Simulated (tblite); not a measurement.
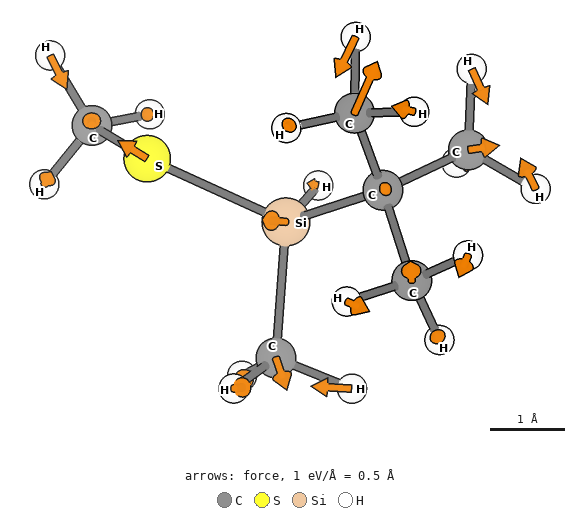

Starting geometry of C$_{6}$H$_{16}$SSi with the computed forces as orange arrows. Style: ball-and-stick. Shown at a tilt.

Theory: tblite 0.8.0, GFN2-xTB geometry optimisation, gas phase. 

**Is this structure relaxed? If not, where do the atoms go?**

It isn't relaxed: the largest force vector, on a C atom, is 2.06 eV/Å. The final displacements have little in common with the starting forces (cosine between the two patterns 0.12). After 225 geometry steps the energy has fallen by 21.4 kcal/mol. The atom that moves furthest after the best rigid fit is an H atom (1.81 Å). By element the largest moves are H 1.81 Å, C 1.08 Å, Si 0.46 Å, S 0.32 Å. Some distances before and after: C–Si 1.856 → 1.913 Å, C–H 1.129 → 1.088 Å, C–Si 1.869 → 1.902 Å, S–Si 2.128 → 2.159 Å. Among the angles between lasting bonds that change: C–S–Si 106.8° → 99.5°, S–Si–C 114.1° → 107.3°, H–C–H 113.6° → 108.2°. Among other motions, groups turn about C–C by about 50°, C–Si by about 50°, S–Si by about 40°. The run took 4.4 s on 1 thread of Arm Neoverse N1, with other jobs on the host.
